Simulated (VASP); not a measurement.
# How uniaxial stress along [0001] changes CdS (P6_3mc)

How do the elastic response and the band edges of CdS follow uniaxial stress along [0001]?

Main program and level: VASP 6.6.1; LDA; plane waves and PAW (Cd, S); cell typed or built by script, in the first sound run; inputs show where later runs differ.

## Step 1: Starting point

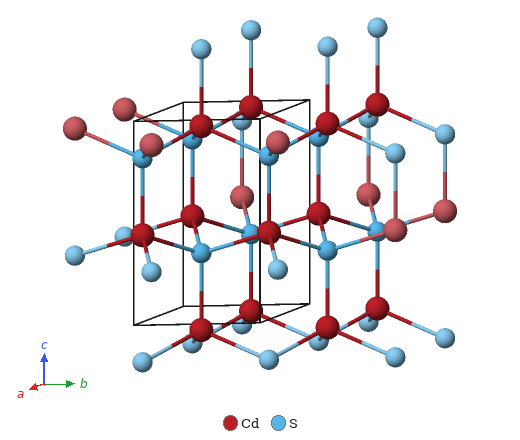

Start, viewed slightly off an axis; cadmium red, sulfur blue. 2×2×1 cells are drawn. Some periodic images of atoms are drawn too.

As a file:

```xyz
4
Lattice="4.1360 0.0000 0.0000 -2.0680 3.5819 0.0000 0.0000 0.0000 6.7140" Properties=species:S:1:pos:R:3 pbc="T T T"
Cd    0.0000    2.3879    0.0000
Cd    2.0680    1.1940    3.3570
S     0.0000    2.3879    2.5312
S     2.0680    1.1940    5.8882
```

## Step 2: Relax the crystal, LDA

The series starts from the cell that this level prefers, so that zero strain is near zero stress.

This step took 2 runs in a row; the last is shown.

Level: LDA; plane waves and PAW (Cd, S); cell typed or built by script.

Contents of INCAR:

```
SYSTEM = CdS
PREC = Accurate
ENCUT = 450
EDIFF = 1E-07
NELM = 120
ISMEAR = 0
SIGMA = 0.02
LREAL = .FALSE.
ALGO = Normal
GGA = CA
NBANDS = 24
LASPH = .TRUE.
LORBIT = 11
LWAVE = .FALSE.
LCHARG = .FALSE.
KPAR = 16
IBRION = 2
NSW = 40
ISIF = 3
EDIFFG = -0.005
POTIM = 0.4
```

Contents of POSCAR:

```
CdS
1.0
    4.0827800343      0.0000000000      0.0000000000
   -2.0413900172      3.5357912277      0.0000000000
    0.0000000000      0.0000000000      6.6517955812
Cd S
2 2
Direct
    0.3333333333      0.6666666667      0.0004020699
    0.6666666667      0.3333333333      0.5004020699
    0.3333333333      0.6666666667      0.3765979301
    0.6666666667      0.3333333333      0.8765979301
```

Contents of KPOINTS:

```
Automatic mesh
0
Gamma
8 8 5
0 0 0
```

The projector-augmented-wave data sets are Cd and S (LDA family, release 64).

Command:

```sh
mpirun -np 16 vasp_std
```

The log of the run:

```text
[banner, memory and clock lines left out]
running   16 mpi-ranks, on    1 nodes
[...]
|                                                                             |
|           W    W    AA    RRRRR   N    N  II  N    N   GGGG   !!!           |
|           W    W   A  A   R    R  NN   N  II  NN   N  G    G  !!!           |
|           W    W  A    A  R    R  N N  N  II  N N  N  G       !!!           |
|           W WW W  AAAAAA  RRRRR   N  N N  II  N  N N  G  GGG   !            |
|           WW  WW  A    A  R   R   N   NN  II  N   NN  G    G                |
|           W    W  A    A  R    R  N    N  II  N    N   GGGG   !!!           |
|                                                                             |
|     For optimal performance we recommend to set                             |
|       NCORE = 2 up to number-of-cores-per-socket                            |
|     NCORE specifies how many cores store one orbital (NPAR=cpu/NCORE).      |
|     This setting can greatly improve the performance of VASP for DFT.       |
[...]
DAV:  19    -0.148172913889E+02    0.11836E-04   -0.17769E-05  1624   0.183E-02    0.364E-02
DAV:  20    -0.148172898924E+02    0.14965E-05   -0.37611E-06  1720   0.846E-03    0.883E-03
DAV:  21    -0.148172898753E+02    0.17068E-07   -0.36551E-07  1592   0.297E-03
   1 F= -.14817290E+02 E0= -.14817290E+02  d E =-.148173E+02
[...]
N       E                     dE             d eps       ncg     rms          rms(c)
DAV:   1    -0.148174588774E+02   -0.16899E-03   -0.37287E-03  1568   0.641E-01    0.979E-02
DAV:   2    -0.148173115578E+02    0.14732E-03   -0.42941E-04  1648   0.260E-01    0.351E-02
DAV:   3    -0.148172985833E+02    0.12975E-04   -0.39266E-05  1712   0.538E-02    0.300E-02
DAV:   4    -0.148172966049E+02    0.19783E-05   -0.24522E-06  1512   0.125E-02    0.627E-03
DAV:   5    -0.148172962119E+02    0.39305E-06   -0.12567E-06  1736   0.138E-02    0.200E-03
DAV:   6    -0.148172962183E+02   -0.64174E-08   -0.11650E-07   832   0.318E-03
   2 F= -.14817296E+02 E0= -.14817296E+02  d E =-.634296E-05
 trial-energy change:   -0.000006  1 .order   -0.000007   -0.000018    0.000003
 step:   0.8076(harm=  0.8491)  dis= 0.00009  next Energy=   -14.817297 (dE=-0.665E-05)
 reached required accuracy - stopping structural energy minimisation
```

The job ended after 16 s (16 MPI ranks of AMD EPYC 7R43, shared host; peak memory 3.1 GiB).

Lines that name or quote the potential files are left out of all logs, and their timing lines are given in words.

Parts of OUTCAR (step 2):

```text
  Total        0.0038027      0.0038027      0.0083788     -0.0000000     -0.0000000      0.0000000
  in kB        0.0634919      0.0634919      0.1398965     -0.0000000     -0.0000000      0.0000000
  external PRESSURE =       0.0889601 kB  Pullay stress =       0.0000000 kB

 POSITION                                       TOTAL-FORCE (eV/Angst)
 -----------------------------------------------------------------------------------
     -0.00000      2.35669      0.00279        -0.000000      0.000000      0.001407
      2.04095      1.17835      3.32783         0.000000      0.000000      0.001407
     -0.00000      2.35669      2.50429        -0.000000     -0.000000     -0.001407
      2.04095      1.17835      5.82934         0.000000     -0.000000     -0.001407
 -----------------------------------------------------------------------------------
    total drift:                               -0.000000      0.000000      0.000199

  FREE ENERGIE OF THE ION-ELECTRON SYSTEM (eV)
  ---------------------------------------------------
  free  energy   TOTEN  =       -14.8172962183 eV

  energy  without entropy=      -14.8172962183  energy(sigma->0) =      -14.81729622

 reached required accuracy - stopping structural energy minimisation

[... 3 further parts left out ...]
[key lines of the parts left out:]
E-fermi :   1.5672
```

This run gave:

```
energy(sigma→0) of the program : -14.8173 eV
stress, compression positive   : xx, yy, zz 0.01, 0.01, 0.01 GPa
volume                         : 95.959 Å³
ionic steps                    : 2
```

## Step 3: Strain across the axis, LDA

One member in full: the axis is strained by -2 %, and the two directions across it are strained alike until their mean stress is under 0.012 GPa or five steps are spent.

This step took 3 runs, each at a new trial strain with the atoms of the one before; the last is shown.

Level: LDA; plane waves and PAW (Cd, S); cell typed or built by script.

INCAR: that of step 2 with these lines changed.

```diff
@@ -15,7 +15,7 @@
 LCHARG = .FALSE.
-KPAR = 16
-IBRION = 2
-NSW = 40
-ISIF = 3
-EDIFFG = -0.005
-POTIM = 0.4
+KPAR = 4
+IBRION = 1
+NSW = 25
+ISIF = 2
+EDIFFG = -0.004
+POTIM = 0.3
```

Contents of POSCAR:

```
CdS
1.0
    4.1097533500      0.0000000000      0.0000000000
   -2.0548766750      3.5591508040      0.0000000000
    0.0000000000      0.0000000000      6.5170813070
Cd S
2 2
Direct
    0.3333333333      0.6666666667      0.9968362434
    0.6666666667      0.3333333333      0.4968362434
    0.3333333333      0.6666666667      0.3801637566
    0.6666666667      0.3333333333      0.8801637566
```

KPOINTS is that of step 2.

Command:

```sh
mpirun -np 4 vasp_std
```

The log of the run:

```text
[banner, memory and clock lines left out]
running    4 mpi-ranks, on    1 nodes
[...]
LDA part: xc-table for (Slater(with rela. corr.)+CA(PZ))
 , standard interpolation
 POSCAR, INCAR and KPOINTS ok, starting setup
[...]
entering main loop
       N       E                     dE             d eps       ncg     rms          rms(c)
DAV:   1     0.230501159943E+03    0.23050E+03   -0.16516E+04  1440   0.124E+03
DAV:   2    -0.447586255920E+01   -0.23498E+03   -0.22802E+03  1680   0.331E+02
DAV:   3    -0.157346056811E+02   -0.11259E+02   -0.11226E+02  1768   0.739E+01
DAV:   4    -0.158360597000E+02   -0.10145E+00   -0.10143E+00  1728   0.696E+00
[...]
DAV:  19    -0.148081184606E+02    0.71916E-06   -0.85298E-07  1560   0.733E-03    0.134E-02
DAV:  20    -0.148081182227E+02    0.23798E-06   -0.13523E-06  1552   0.513E-03    0.150E-03
DAV:  21    -0.148081182203E+02    0.23679E-08   -0.30631E-08   816   0.140E-03
   1 F= -.14808118E+02 E0= -.14808118E+02  d E =-.148081E+02
 BRION: g(F)=  0.324E-04 g(S)=  0.000E+00
[...]
DAV:   1    -0.148081401439E+02   -0.21921E-04   -0.52807E-03  1448   0.434E-01    0.216E-02
DAV:   2    -0.148081457783E+02   -0.56344E-05   -0.63822E-05  1752   0.502E-02    0.711E-03
DAV:   3    -0.148081456517E+02    0.12658E-06   -0.54506E-07  1704   0.523E-03    0.499E-03
DAV:   4    -0.148081455945E+02    0.57208E-07   -0.36731E-07  1576   0.292E-03
   2 F= -.14808146E+02 E0= -.14808146E+02  d E =-.273742E-04
 BRION: g(F)=  0.155E-04 g(S)=  0.000E+00 retain N=  1 mean eig= 3.24
 eig:   3.241
[...]
N       E                     dE             d eps       ncg     rms          rms(c)
DAV:   1    -0.148081431679E+02    0.24838E-05   -0.26526E-02  1448   0.974E-01    0.490E-02
DAV:   2    -0.148081714874E+02   -0.28319E-04   -0.32141E-04  1752   0.113E-01    0.159E-02
DAV:   3    -0.148081708548E+02    0.63252E-06   -0.27524E-06  1680   0.118E-02    0.111E-02
DAV:   4    -0.148081705748E+02    0.28001E-06   -0.18374E-06  1824   0.649E-03    0.200E-03
DAV:   5    -0.148081705747E+02    0.16325E-09   -0.31050E-07  1504   0.296E-03
   3 F= -.14808171E+02 E0= -.14808171E+02  d E =-.249801E-04
 BRION: g(F)=  0.576E-09 g(S)=  0.000E+00 retain N=  1 mean eig= 3.22
 eig:   3.221
 reached required accuracy - stopping structural energy minimisation
```

It took 45 s on 4 MPI ranks; peak memory 0.62 GiB; 2 min of CPU time.

Parts of OUTCAR (step 3):

```text
  Total       -0.0016762     -0.0016762      0.7988539      0.0000000     -0.0000000      0.0000000
  in kB       -0.0281720     -0.0281720     13.4264942      0.0000000     -0.0000000      0.0000000
  external PRESSURE =       4.4567167 kB  Pullay stress =       0.0000000 kB

 POSITION                                       TOTAL-FORCE (eV/Angst)
 -----------------------------------------------------------------------------------
     -0.00000      2.37277      6.49803         0.000000     -0.000000     -0.000071
      2.05488      1.18638      3.23949        -0.000000      0.000000     -0.000071
     -0.00000      2.37277      2.47599         0.000000      0.000000      0.000071
      2.05488      1.18638      5.73453        -0.000000      0.000000      0.000071
 -----------------------------------------------------------------------------------
    total drift:                               -0.000000     -0.000000     -0.000912

  FREE ENERGIE OF THE ION-ELECTRON SYSTEM (eV)
  ---------------------------------------------------
  free  energy   TOTEN  =       -14.8081705747 eV

  energy  without entropy=      -14.8081705747  energy(sigma->0) =      -14.80817057

[... 2 parts as in an earlier step ...]

[... 2 further parts left out ...]
[key lines of the parts left out:]
E-fermi :   1.5781
```

Numbers from this step:

- energy(sigma→0) of the program: -14.8082 eV
- stress, compression positive: xx, yy, zz 0.00, 0.00, 1.34 GPa
- ionic steps: 3

## Step 4: Band edges, HSE06

Short lines in KPOINTS_OPT sample the zone centre along and across the axis, for masses, and the other valleys.

Level: HSE06; plane waves and PAW (Cd, S); cell typed or built by script.

Contents of INCAR:

```
SYSTEM = CdS
PREC = Accurate
ENCUT = 450
EDIFF = 1E-06
NELM = 100
ISMEAR = 0
SIGMA = 0.02
LREAL = .FALSE.
ALGO = Normal
LHFCALC = .TRUE.
AEXX = 0.25
GGA = PE
HFSCREEN = 0.2
LASPH = .TRUE.
NBANDS = 23
PRECFOCK = Fast
LWAVE = .FALSE.
LCHARG = .FALSE.
KPAR = 4
```

Contents of POSCAR:

```
CdS
1.0
    4.1097533500      0.0000000000      0.0000000000
   -2.0548766750      3.5591508040      0.0000000000
    0.0000000000      0.0000000000      6.5170813070
Cd S
2 2
Direct
    0.3333333333      0.6666666667      0.9970770513
    0.6666666667      0.3333333333      0.4970770513
    0.3333333333      0.6666666667      0.3799229487
    0.6666666667      0.3333333333      0.8799229487
```

Contents of KPOINTS:

```
Automatic mesh
0
Gamma
4 4 3
0 0 0
```

Contents of KPOINTS_OPT:

```
Line mode
6
Line-mode
Reciprocal
  0.00000000   0.00000000   0.00000000
  0.00000000   0.00000000   0.05186129

  0.00000000   0.00000000   0.00000000
 -0.03270438   0.01635219   0.00000000

  0.50000000   0.00000000   0.00000000
  0.50000000   0.00000000   0.50000000

  0.33333333   0.33333333   0.00000000
  0.33333333   0.33333333   0.50000000
```

Command:

```sh
mpirun -np 4 vasp_std
```

The log of the run:

```text
[banner, memory and clock lines left out]
running    4 mpi-ranks, on    1 nodes
[...]
|                                                                             |
|               ----> ADVICE to this user running VASP <----                  |
|                                                                             |
|     You enforced a specific xc type in the INCAR file but a different       |
|     [... a line on the potential file left out ...]
|     I HOPE YOU KNOW WHAT YOU ARE DOING!                                     |
|                                                                             |

 LDA part: xc-table for (Slater+PW92), standard interpolation
 found WAVECAR, reading the header
 POSCAR, INCAR and KPOINTS ok, starting setup
[...]
reading WAVECAR
 the WAVECAR file was read successfully
 initial charge from wavefunction
 entering main loop
       N       E                     dE             d eps       ncg     rms          rms(c)
DAV:   1    -0.152386797143E+02   -0.15239E+02   -0.26334E+00   368   0.156E+01    0.540E+00
DAV:   2    -0.152203500190E+02    0.18330E-01   -0.21333E-01   396   0.579E+00    0.302E+00
DAV:   3    -0.152055875899E+02    0.14762E-01   -0.37635E-02   431   0.206E+00    0.196E+00
DAV:   4    -0.152038046238E+02    0.17830E-02   -0.65972E-03   403   0.612E-01    0.124E+00
[...]
DAV:   8    -0.152034563220E+02    0.10796E-04   -0.91133E-06   417   0.192E-02    0.127E-01
DAV:   9    -0.152034540459E+02    0.22761E-05   -0.32062E-06   389   0.119E-02    0.687E-02
DAV:  10    -0.152034538881E+02    0.15783E-06   -0.12854E-06   313   0.776E-03
   1 F= -.15203454E+02 E0= -.15203454E+02  d E =-.124798E-24
 Start KPOINTS_OPT (optional k-point list driver)
k-point batch [1-8\24]
       N       E                     dE             ncg
DAV:   1     0.910259413774E+03    0.31504E+03      368
DAV:   2    -0.142962515306E+04   -0.23399E+04      410
DAV:   3    -0.161376410875E+04   -0.18414E+03      403
DAV:   4    -0.161901490067E+04   -0.52508E+01      445
DAV:   5    -0.161910270175E+04   -0.87801E-01      438
DAV:   6    -0.161910449865E+04   -0.17969E-02      424
DAV:   7    -0.161910454919E+04   -0.50537E-04      424
DAV:   8    -0.161910455101E+04   -0.18176E-05      376
DAV:   9    -0.161910455111E+04   -0.98513E-07      296
[...]
k-point batch [17-24\24]
       N       E                     dE             ncg
DAV:   1     0.710335771923E+03   -0.80467E+04      368
DAV:   2    -0.158628899832E+04   -0.22966E+04      389
DAV:   3    -0.173943344617E+04   -0.15314E+03      438
DAV:   4    -0.174280864287E+04   -0.33752E+01      431
DAV:   5    -0.174284292507E+04   -0.34282E-01      438
DAV:   6    -0.174284347741E+04   -0.55234E-03      424
DAV:   7    -0.174284349029E+04   -0.12880E-04      431
DAV:   8    -0.174284349062E+04   -0.33130E-06      296
```

Run time: 13 min. Hardware: 4 MPI ranks; peak memory 1.1 GiB.

OUTCAR, selected parts (step 4):

```text
  LATTYP: Found a hexagonal cell.
 ALAT       =     4.1097533500
 C/A-ratio  =     1.5857597165

 Subroutine GETGRP returns: Found 12 space group operations
 (whereof  6 operations were pure point group operations)

The static configuration has the point symmetry C_3v.
 The point group associated with its full space group is C_6v.

 Found      8 irreducible k-points:

   k-points           NKPTS =      8   k-points in BZ     NKDIM =     48   number of bands    NBANDS=     23

   dimension x,y,z NGX =    28 NGY =   28 NGZ =   48
   dimension x,y,z NGXF=    56 NGYF=   56 NGZF=   96

   ENCUT  =  450.0 eV  33.07 Ry    5.75 a.u.   7.11  7.11 11.27*2*pi/ulx,y,z

   NELECT =      36.0000    total number of electrons

  exchange ACFDT corr.  =         0.00000000  see jH, gK, PRB 81, 115126

 E-fermi :   1.2119

 k-point     1 :       0.0000    0.0000    0.0000
  band No.  band energies     occupation
    ...
     14       0.1325      2.00000
     15       0.1325      2.00000
     16       1.0426      2.00000
     17       1.0426      2.00000
     18       1.0719      2.00000
     19       3.4756      0.00000
     20       4.8504      0.00000
     21       8.5978      0.00000
     22       8.5978      0.00000
     23       9.3282      0.00000

 k-point     2 :       0.2500    0.0000    0.0000
  band No.  band energies     occupation
    ...
     14      -1.7268      2.00000
     15      -1.0397      2.00000
     16      -0.5715      2.00000
     17       0.5379      2.00000
     18       0.5966      2.00000
     19       5.3274      0.00000
     20       6.1255      0.00000
     21       7.7731      0.00000
     22       8.6919      0.00000
     23       9.3383      0.00000

 POSITION                                       TOTAL-FORCE (eV/Angst)
 -----------------------------------------------------------------------------------
     -0.00000      2.37277      6.49803        -0.000000     -0.000000     -0.008254
      2.05488      1.18638      3.23949        -0.000000      0.000000     -0.008254
     -0.00000      2.37277      2.47599        -0.000000      0.000000      0.008254
      2.05488      1.18638      5.73453         0.000000      0.000000      0.008254
 -----------------------------------------------------------------------------------
    total drift:                               -0.000000     -0.000000     -0.001119

  FREE ENERGIE OF THE ION-ELECTRON SYSTEM (eV)
  ---------------------------------------------------
  free  energy   TOTEN  =       -15.2034538881 eV

  energy  without entropy=      -15.2034538881  energy(sigma->0) =      -15.20345389

[... 1 part as in an earlier step ...]

[... 7 further parts left out ...]
```

This run gave:

| Property | Result |
| --- | --- |
| energy(sigma→0) of the program | -15.2035 eV |

## Step 5: The table

Hybrid runs start from orbitals of a short LDA run, not shown.

Runs beyond LDA use the data sets made with LDA; this shifts their levels slightly, and their total energies have another zero.

The other members went through these steps as far as the tables show, with the same cutoff and, step by step, the same mesh; 43 runs are not shown. The session took 8.7 core hours (wall time by ranks) on a shared machine.

```tsv
strain along the axis (%)	strain across the axis (%)	stress along the axis, tension positive (GPa)	energy above the unstrained row (meV/atom)	gap on the mesh, LDA (eV)
-2.000	0.682	-1.343	2.267	1.085
-1.500	0.511	-1.023	1.319	1.088
-1.000	0.338	-0.698	0.631	1.074
-0.500	0.170	-0.350	0.180	1.059
0	0.000	-0.011	0.000	1.043
0.500	-0.173	0.313	0.083	1.025
1.000	-0.334	0.698	0.421	1.007
1.500	-0.495	1.071	1.017	0.988
2.000	-0.659	1.445	1.904	0.968
```

Slopes at zero strain, from cubics through all rows: strain ratio -0.337, stress over strain 69 GPa.

Band edges at HSE06, counted from the valence-band top at Γ, with one row partly withheld:

```tsv
strain along the axis (%)	gap (eV)	conduction band at Γ (eV)	lowest conduction level on M–L (eV)	second valence level below the top (eV)	third valence level below the top (eV)
-2.000	2.403	2.404	4.407	0.029	0.029
-1.500	2.406	2.406	4.403	0.012	0.012
-1.000	2.403	2.404	4.394	0.000	0.006
-0.500	?	?	4.372	0.000	0.026
0	2.369	2.370	4.348	0.000	0.047
0.500	2.351	2.351	4.324	0.000	0.070
1.000	2.331	2.332	4.300	0.000	0.093
1.500	2.310	2.310	4.274	0.000	0.118
2.000	2.288	2.288	4.249	0.000	0.144
```

Conduction masses, in electron masses:

```tsv
strain along the axis (%)	conduction mass at Γ, along the axis	conduction mass at Γ, across it
-2.000	0.172	0.177
-1.500	0.170	0.178
-1.000	0.168	0.179
-0.500	0.166	0.180
0	0.164	0.179
0.500	0.161	0.181
1.000	0.160	0.182
1.500	0.157	0.182
2.000	0.155	0.184
```

## Step 6: Working out the slope

The quantity to fit is the conduction level at Γ above the mean of the three top valence levels at HSE06: 2.423, 2.415, 2.406, 2.385, 2.375, 2.363, 2.350, 2.336 eV in the rows shown.

A least-squares parabola through the 8 rows shown, with e the strain in %: E = − 0.001451 e² − 0.02166 e + 2.386 (eV), r.m.s. residual 1.1e-4 eV.

For the withheld row, e = -0.5, the fit gives 2.3960 eV.

## Step 7: Checking the prediction

The calculation gives 2.3959 eV, so the prediction is 0.0001 eV too high.

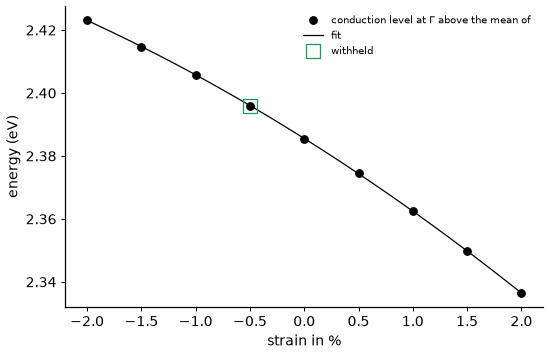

The rows, the fit and the withheld row.

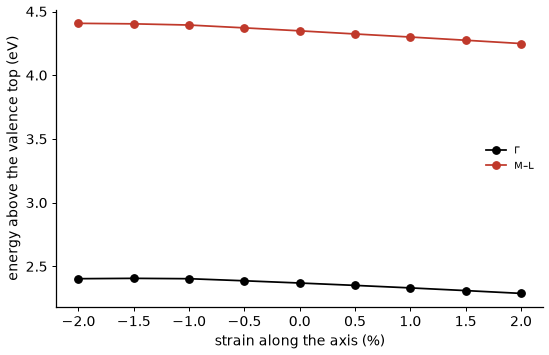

Conduction valleys at HSE06.

## Step 8: What came out

| Property | Result |
| --- | --- |
| Poisson ratio | 0.337 |
| Young's modulus along the axis | 69 GPa |
| gap of the unstrained cell, HSE06 | 2.37 eV |
| slope at zero strain of the conduction level at Γ above the mean of the three top valence levels, HSE06 | -22 meV per % |
| error of the predicted row | 0.1 meV |

What this shows: As a check, the curvature of the energy gives 69 GPa for the same modulus (energy per volume = E/2 × strain²), 0 % from the slope of the stress. At HSE06 the lowest conduction valley is Γ throughout, and the gap runs between 2.29 and 2.41 eV. Hole masses are left out throughout, since the top bands are degenerate or cross in many series; of conduction masses, those of the Γ, L and (for Si and Ge under (001) strain) Δ valleys are kept where they change by under an eighth between rows. HSE06 ran on a coarser mesh than the semilocal levels. Spin-orbit coupling is left out at HSE06, so the valence splittings there lack it. Temperature, zero-point motion and excitons are left out.

[Lines on the potential files, build, host, timing and source positions are cut from VASP's logs without a mark.]

[Logs are printed without paths, hosts, clocks, repeated set-up lines and the standing remarks that a program may print on its own settings, such as how far it seeks lower states.]

[Hosts, paths, dates, database ids (printed as entryN), source tags and the programs' standing remarks are cut or masked in the printed files.]

[In band tables of VASP the shares of atoms and orbitals are scaled to a sum of 1 inside the atoms' spheres.]
